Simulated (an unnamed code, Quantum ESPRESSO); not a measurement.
# H (I4/mmm): phonons by linear response

How does H (I4/mmm) vibrate, and is this structure a minimum?

Calculated with Quantum ESPRESSO 7.5; DFT LDA, scalar-relativistic, plane waves, GBRV ultrasoft pseudopotentials.

### Step 1. The starting structure

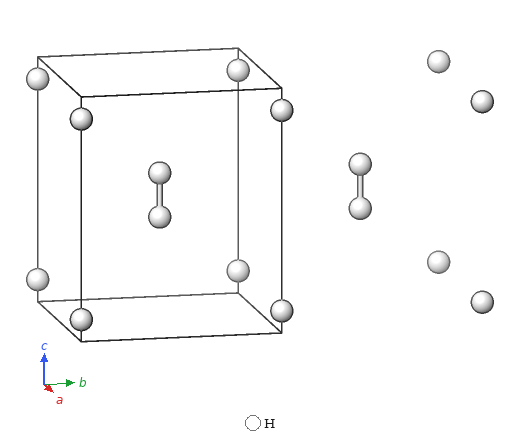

The starting structure, seen slightly off an axis (hydrogen white). 1×2×1 cells are drawn. This picture shows the conventional cell, with its axes. Bonds to atoms that aren't drawn are left out. Some periodic images of atoms are drawn too.

### Step 2. A probe with smearing

A cheap run with smearing and empty bands tells whether the crystal has a gap, which decides between fixed occupations and smearing later on.

Input file probe.in:

```
&control
   calculation = 'scf'
   prefix = 'x'
   outdir = './tmp'
   pseudo_dir = './pseudo'
   tprnfor = .true.
   tstress = .true.
   verbosity = 'high'
/
&system
   ibrav = 0
   nat = 2
   ntyp = 1
   ecutwfc = 40.0
   ecutrho = 240.0
   occupations = 'smearing'
   smearing = 'gaussian'
   degauss = 0.01
/
&electrons
   conv_thr = 1.0d-07
   mixing_beta = 0.7
   electron_maxstep = 100
/
ATOMIC_SPECIES
 H       1.0080  H.upf
CELL_PARAMETERS angstrom
    -1.691534470    1.691534470    2.058473990
     1.691534470   -1.691534470    2.058473990
     1.691534470    1.691534470   -2.058473990
ATOMIC_POSITIONS crystal
 H      0.909862290   0.909862290   0.000000000
 H      0.090137710   0.090137710   0.000000000
K_POINTS automatic
 8 8 8 0 0 0
```

On the command line:

```console
$ OMP_NUM_THREADS=1 mpirun -n 2 pw.x -nk 2 -in probe.in > probe.out
```

The program printed:

```text
[banners, grids, parts of the stress and lines that vanish by symmetry left out]
Program PWSCF v.7.5
     Message from routine setup:
     using ibrav=0 with symmetry is DISCOURAGED, use correct ibrav instead
[...]
kinetic-energy cutoff     =      40.0000  Ry
     charge density cutoff     =     240.0000  Ry
     scf convergence threshold =      1.0E-07
[...]
Exchange-correlation=  SLA  PZ   NOGX NOGC
                           (   1   1   0   0   0   0   0)
[...]
16 Sym. Ops., with inversion, found
[...]
(     0          1          0      )
                  (     0          0          1      )
[...]
( -0.0000000  1.0000000 -0.0000000 )
                  ( -0.0000000 -0.0000000  1.0000000 )
[...]
(     1          0          0      )
                  (    -1         -1         -1      )
[...]
( -0.0000000  0.0000000 -1.0000000 )
[...]
(    -1         -1         -1      )
                  (     0          1          0      )
[...]
( -1.0000000 -0.0000000  0.0000000 )
                  (  0.0000000  0.0000000 -1.0000000 )
[...]
number of k points=    59  Gaussian smearing, width (Ry)=  0.0100
[...]
End of self-consistent calculation
[...]
the Fermi energy is    -4.5700 ev
!    total energy              =      -2.27747985 Ry
[...]
convergence has been achieved in   4 iterations
[...]
atom    1 type  1   force =    -0.00000000   -0.00000000   -0.05449071
     atom    2 type  1   force =     0.00000000    0.00000000    0.05449071
[...]
Total force =     0.077062     Total SCF correction =     0.000042
[...]
total   stress  (Ry/bohr**3)                   (kbar)     P=       16.67
[...]
XML data file, charge density, pseudopotentials, collected wavefunctions

   JOB DONE.
```

Wall time 1.9 s (2 MPI ranks of Arm Neoverse N1, shared host).

This step gave:

```yaml
volume_per_atom: 11.78 Å³
pressure: 1.667 GPa
gap_on_the_k_mesh: 8.297 eV
```

A gap of 8.3 eV opens on this mesh, so the crystal is taken as an insulator; the start stands at 1.7 GPa.

### Step 3. Relaxation

Frequencies change by per cents with a per cent of volume, so the structure is first brought to rest at this level of theory.

Input file relax.in:

```
&control
   calculation = 'vc-relax'
   prefix = 'x'
   outdir = './tmp'
   pseudo_dir = './pseudo'
   tprnfor = .true.
   tstress = .true.
   forc_conv_thr = 2.0d-05
   etot_conv_thr = 1.0d-07
   nstep = 40
/
&system
   ibrav = 0
   nat = 2
   ntyp = 1
   ecutwfc = 40.0
   ecutrho = 240.0
   occupations = 'fixed'
   nbnd = 3
/
&electrons
   conv_thr = 1.0d-11
   mixing_beta = 0.7
   electron_maxstep = 100
/
&ions
/
&cell
   press_conv_thr = 0.1
/
ATOMIC_SPECIES
 H       1.0080  H.upf
CELL_PARAMETERS angstrom
    -1.691534470    1.691534470    2.058473990
     1.691534470   -1.691534470    2.058473990
     1.691534470    1.691534470   -2.058473990
ATOMIC_POSITIONS crystal
 H      0.909862290   0.909862290   0.000000000
 H      0.090137710   0.090137710   0.000000000
K_POINTS automatic
 8 8 8 0 0 0
```

On the command line:

```console
$ OMP_NUM_THREADS=1 mpirun -n 2 pw.x -nk 2 -in relax.in > relax.out
```

The program printed:

```text
[banners, grids, parts of the stress and lines that vanish by symmetry left out]
[banner, memory and clock lines left out]
Program PWSCF v.7.5

[...]
kinetic-energy cutoff     =      40.0000  Ry
     charge density cutoff     =     240.0000  Ry
     scf convergence threshold =      1.0E-11
[...]
energy convergence thresh.=      1.0E-07
     force convergence thresh. =      2.0E-05
     press convergence thresh. =      1.0E-01
     Exchange-correlation=  SLA  PZ   NOGX NOGC
                           (   1   1   0   0   0   0   0)
[...]
16 Sym. Ops., with inversion, found
[...]
number of k points=    59
[...]
End of self-consistent calculation
[...]
highest occupied, lowest unoccupied level (ev):    -7.8352    0.4615
!    total energy              =      -2.27747986 Ry
[...]
convergence has been achieved in   7 iterations
[...]
atom    1 type  1   force =     0.00000000    0.00000000   -0.05452919
     atom    2 type  1   force =    -0.00000000   -0.00000000    0.05452919
     Total force =     0.077116     Total SCF correction =     0.000000
[...]
total   stress  (Ry/bohr**3)                   (kbar)     P=       16.61
[...]
number of bfgs steps    =   0
[...]
CELL_PARAMETERS (angstrom)
[...]
ATOMIC_POSITIONS (crystal)
H                0.9028533109        0.9028533109       -0.0000000000
H                0.0971466891        0.0971466891       -0.0000000000
[...]
New effective cutoffs (rho, wfc):  239.10   40.09
[...]
End of self-consistent calculation
[...]
highest occupied, lowest unoccupied level (ev):    -7.4232    0.2057
!    total energy              =      -2.27847697 Ry
[...]
convergence has been achieved in   6 iterations
[...]
atom    1 type  1   force =    -0.00000000   -0.00000000    0.03161844
     atom    2 type  1   force =     0.00000000    0.00000000   -0.03161844
     Total force =     0.044715     Total SCF correction =     0.000000
[...]
total   stress  (Ry/bohr**3)                   (kbar)     P=      -22.32
[...]
number of bfgs steps    =   1
[...]
CELL_PARAMETERS (angstrom)
[...]
ATOMIC_POSITIONS (crystal)
H                0.9053781564        0.9053781564       -0.0000000000
H                0.0946218436        0.0946218436       -0.0000000000
[...]
New effective cutoffs (rho, wfc):  239.55   40.16
[...]
End of self-consistent calculation
[...]
highest occupied, lowest unoccupied level (ev):    -7.5636    0.3076
!    total energy              =      -2.27937772 Ry
[...]
convergence has been achieved in   5 iterations
[...]
atom    1 type  1   force =     0.00000000    0.00000000    0.00316375
     atom    2 type  1   force =    -0.00000000   -0.00000000   -0.00316375
     Total force =     0.004474     Total SCF correction =     0.000000
[...]
total   stress  (Ry/bohr**3)                   (kbar)     P=       -8.77
[...]
number of bfgs steps    =   2
[...]
CELL_PARAMETERS (angstrom)
[...]
ATOMIC_POSITIONS (crystal)
[...]
New effective cutoffs (rho, wfc):  240.25   40.28
[...]
End of self-consistent calculation
[...]
highest occupied, lowest unoccupied level (ev):    -7.5730    0.3263
!    total energy              =      -2.27942059 Ry
[...]
total   stress  (Ry/bohr**3)                   (kbar)     P=       -0.68
[...]
number of bfgs steps    =  23
[...]
highest occupied, lowest unoccupied level (ev):    -6.0210    1.0085
!    total energy              =      -2.28172733 Ry
[...]
convergence has been achieved in   4 iterations
[...]
Total force =     0.001402     Total SCF correction =     0.000000
[...]
total   stress  (Ry/bohr**3)                   (kbar)     P=       -0.53
[...]
number of bfgs steps    =  24
[...]
highest occupied, lowest unoccupied level (ev):    -6.0345    1.0055
!    total energy              =      -2.28172799 Ry
[...]
convergence has been achieved in   4 iterations
[...]
atom    1 type  1   force =    -0.00000000   -0.00000000    0.00059541
     atom    2 type  1   force =     0.00000000    0.00000000   -0.00059541
     Total force =     0.000842     Total SCF correction =     0.000000
[...]
total   stress  (Ry/bohr**3)                   (kbar)     P=       -0.38
[...]
number of bfgs steps    =  25
[...]
New effective cutoffs (rho, wfc):  344.05   57.88
[...]
highest occupied, lowest unoccupied level (ev):    -6.0351    1.0024
!    total energy              =      -2.28172840 Ry
[...]
convergence has been achieved in   4 iterations
[...]
atom    1 type  1   force =    -0.00000000    0.00000000    0.00008053
     atom    2 type  1   force =     0.00000000   -0.00000000   -0.00008053
     Total force =     0.000114     Total SCF correction =     0.000000
[...]
total   stress  (Ry/bohr**3)                   (kbar)     P=       -0.09
[...]
number of bfgs steps    =  26
[...]
CELL_PARAMETERS (angstrom)
[...]
ATOMIC_POSITIONS (crystal)
[...]
New effective cutoffs (rho, wfc):  343.95   57.86
[...]
End of self-consistent calculation
[...]
highest occupied, lowest unoccupied level (ev):    -6.0304    1.0025
!    total energy              =      -2.28172842 Ry
[...]
convergence has been achieved in   4 iterations
[...]
atom    1 type  1   force =    -0.00000000   -0.00000000    0.00000015
     atom    2 type  1   force =     0.00000000    0.00000000   -0.00000015
     Total force =     0.000000     Total SCF correction =     0.000000
[...]
total   stress  (Ry/bohr**3)                   (kbar)     P=       -0.01
[...]
bfgs converged in  28 scf cycles and  27 bfgs steps
[...]
End of BFGS Geometry Optimization
     Final enthalpy           =      -2.2817284233 Ry
     File ./tmp/x.bfgs deleted, as requested
[...]
CELL_PARAMETERS (angstrom)
[...]
ATOMIC_POSITIONS (crystal)
H                0.8988066283        0.8988066283        0.0000000000
H                0.1011933717        0.1011933717        0.0000000000
[...]
Final scf calculation at the relaxed structure.
[...]
kinetic-energy cutoff     =      40.0000  Ry
     charge density cutoff     =     240.0000  Ry
     scf convergence threshold =      4.0E-13
[...]
press convergence thresh. =      1.0E-01
     Exchange-correlation=  SLA  PZ   NOGX NOGC
                           (   1   1   0   0   0   0   0)
[...]
16 Sym. Ops., with inversion, found
[...]
number of k points=    59
[...]
c_bands:  1 eigenvalues not converged
[...]
End of self-consistent calculation
[...]
highest occupied, lowest unoccupied level (ev):    -6.0304    1.0026
!    total energy              =      -2.28172379 Ry
[...]
convergence has been achieved in   7 iterations
[...]
atom    1 type  1   force =     0.00000000    0.00000000   -0.00000945
     atom    2 type  1   force =    -0.00000000   -0.00000000    0.00000945
     Total force =     0.000013     Total SCF correction =     0.000000
[...]
total   stress  (Ry/bohr**3)                   (kbar)     P=       -0.02
[...]
XML data file, charge density, pseudopotentials, collected wavefunctions
```

Run time: 21 s. Hardware: 2 MPI ranks; 41 s of CPU time.

The steps of the relaxation (22 of 29):

| step | energy less that of the first step (eV) | largest force (eV/Å) | volume (Å³) |
| --- | --- | --- | --- |
| 1 | 0.0000 | 1.4020 | 23.56 |
| 2 | -0.0136 | 0.8129 | 23.76 |
| 4 | -0.0264 | 0.0369 | 23.48 |
| 5 | -0.0273 | 0.1360 | 23.22 |
| 6 | -0.0286 | 0.2127 | 22.85 |
| 8 | -0.0336 | 0.3678 | 21.50 |
| 9 | -0.0379 | 0.4614 | 20.35 |
| 10 | -0.0435 | 0.5721 | 18.70 |
| 12 | -0.0520 | 0.5751 | 15.66 |
| 13 | -0.0569 | 0.1145 | 15.16 |
| 14 | -0.0572 | 0.0050 | 15.30 |
| 16 | -0.0572 | 0.0158 | 15.28 |
| 17 | -0.0572 | 0.0213 | 15.27 |
| 18 | -0.0573 | 0.0273 | 15.25 |
| 20 | -0.0574 | 0.0395 | 15.22 |
| 21 | -0.0574 | 0.0454 | 15.20 |
| 22 | -0.0575 | 0.0497 | 15.18 |
| 24 | -0.0578 | 0.0379 | 15.18 |
| 25 | -0.0578 | 0.0255 | 15.23 |
| 26 | -0.0578 | 0.0153 | 15.26 |
| 28 | -0.0578 | 0.0000 | 15.28 |
| 29 | -0.0577 | 0.0002 | 15.28 |

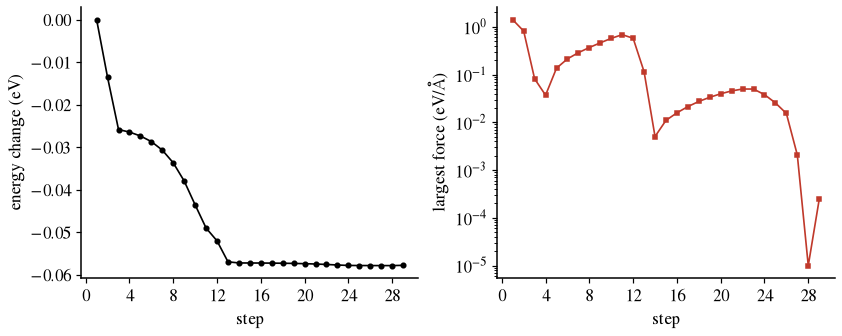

Energy and largest force along the relaxation.

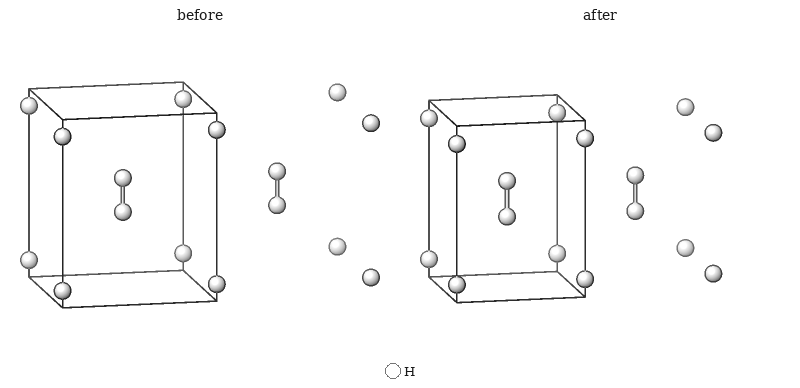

Before and after, at one scale. Bonds to atoms that aren't drawn are left out.

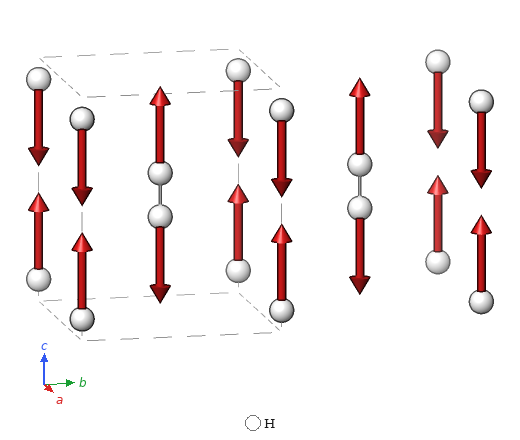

Displacements in the relaxation, exaggerated, measured against the changing cell; the longest in the cell stands for 0.04 Å. Bonds to atoms that aren't drawn are left out. 1×2×1 conventional cells are drawn. Some periodic images of atoms are drawn too.

| cell as run | before | after | change |
| --- | --- | --- | --- |
| a (Å) | 3.156 | 2.772 | -12.2 % |
| b (Å) | 3.156 | 2.772 | -12.2 % |
| c (Å) | 3.156 | 2.772 | -12.2 % |
| α (°) | 115.18 | 119.03 | +3.3 % |
| β (°) | 115.18 | 119.03 | +3.3 % |
| γ (°) | 98.58 | 91.68 | -7.0 % |
| volume (Å³/atom) | 11.78 | 7.64 | -35.2 % |

The atoms that moved most (Å, as changes of fractional coordinates times the final cell):

| atom | dx | dy | dz | length |
| --- | --- | --- | --- | --- |
| H1 | 0.000 | 0.000 | -0.043 | 0.043 |
| H2 | 0.000 | 0.000 | 0.043 | 0.043 |

The relaxed structure:

```
CELL_PARAMETERS angstrom
-1.40629 1.40629 1.93133
1.40629 -1.40629 1.93133
1.40629 1.40629 -1.93133
ATOMIC_POSITIONS crystal
H 0.89881 0.89881 0.00000
H 0.10119 0.10119 0.00000
```

The last row of the table of steps is pw.x's closing run on a basis chosen anew for the final cell, so its energy can jump.

Read from the output:

| Item | Value |
| --- | --- |
| volume per atom | 7.639 Å³ |
| pressure | -0.002 GPa |
| gap on the k-mesh | 7.033 eV |

The volume changes by -35.2 % from the cell with which this run began.

### Step 4. Self-consistent run for the response

The response is built on this ground state, so it is converged far tighter than an energy would need. With a gap, occupations are fixed, which also allows the response to an electric field.

Input file scf.in:

```
&control
   calculation = 'scf'
   prefix = 'x'
   outdir = './tmp'
   pseudo_dir = './pseudo'
   tprnfor = .true.
   tstress = .true.
/
&system
   ibrav = 0
   nat = 2
   ntyp = 1
   ecutwfc = 40.0
   ecutrho = 240.0
   occupations = 'fixed'
   nbnd = 3
/
&electrons
   conv_thr = 1.0d-12
   mixing_beta = 0.7
   electron_maxstep = 100
/
ATOMIC_SPECIES
 H       1.0080  H.upf
CELL_PARAMETERS angstrom
    -1.406294471    1.406294471    1.931326024
     1.406294471   -1.406294471    1.931326024
     1.406294471    1.406294471   -1.931326024
ATOMIC_POSITIONS crystal
 H      0.898806628   0.898806628   0.000000000
 H      0.101193372   0.101193372   0.000000000
K_POINTS automatic
 8 8 8 0 0 0
```

On the command line:

```console
$ OMP_NUM_THREADS=1 mpirun -n 2 pw.x -nk 2 -in scf.in > scf.out
```

The program printed:

```text
[banners, grids, parts of the stress and lines that vanish by symmetry left out]
[banner, memory and clock lines left out]
Program PWSCF v.7.5

[...]
kinetic-energy cutoff     =      40.0000  Ry
     charge density cutoff     =     240.0000  Ry
     scf convergence threshold =      1.0E-12
[...]
Exchange-correlation=  SLA  PZ   NOGX NOGC
                           (   1   1   0   0   0   0   0)
[...]
16 Sym. Ops., with inversion, found
[...]
number of k points=    59
[...]
End of self-consistent calculation
[...]
highest occupied, lowest unoccupied level (ev):    -6.0304    1.0026
!    total energy              =      -2.28172379 Ry
[...]
convergence has been achieved in   7 iterations
[...]
atom    1 type  1   force =    -0.00000000    0.00000000   -0.00000947
     atom    2 type  1   force =     0.00000000   -0.00000000    0.00000947
     Total force =     0.000013     Total SCF correction =     0.000000
[...]
total   stress  (Ry/bohr**3)                   (kbar)     P=       -0.02
[...]
XML data file, charge density, pseudopotentials, collected wavefunctions
```

Elapsed: 1.7 s, on 2 MPI ranks.

The cell stands at -0.002 GPa, close enough for phonons.

(Continued in part 2 of 4.)

[Host names and launcher messages were left out of these logs when they were recorded.]

[Logs are printed without paths, hosts, clocks, repeated set-up lines and the standing remarks that a program may print on its own settings, such as how far it seeks lower states.]

[Hosts, paths, dates, database ids (printed as entryN), source tags and the programs' standing remarks are cut or masked in the printed files.]
